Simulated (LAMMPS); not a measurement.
# From melt to solid: 56MgO–44SiO₂ (mol %) glass

83 atoms are held at 4000 K as a melt and then, over the shaded 123.3 ps, cooled to 300 K at 30 K/ps at fixed volume, with the pair potential of Pedone and co-workers (2006) in LAMMPS; after 10 ps more at zero pressure the cell has 2.61 g/cm³. Dots are single snapshots, and so few atoms make the temperature jump about.

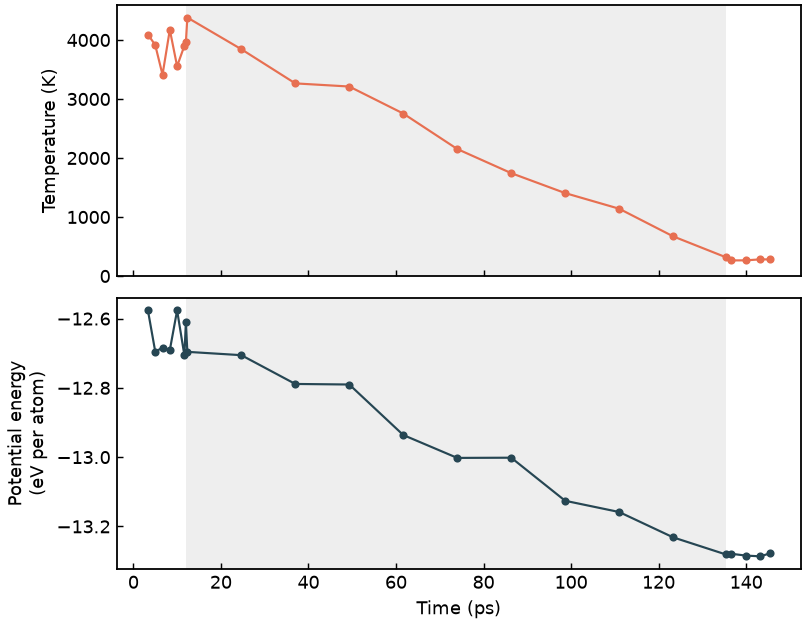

From the melt to the end the potential energy falls by 0.62 eV per atom. Atoms that swing about fixed places lose 3/2 k_B of it for each kelvin, 0.46 eV from the mean 3820 K of the melt to 276 K; the other 0.16 eV goes with the change of structure, and with the wider swings of a melt. 30 K/ps is 3 × 10¹³ K/s, far faster than bulk samples can be quenched.

Values given without a source come from calculations.

Cost of the run (LAMMPS, preparing the cell, Mg19Si15O49, 83 atoms): 22 s of wall time on 1 thread of Intel Xeon 6975P-C (Granite Rapids), shared host.
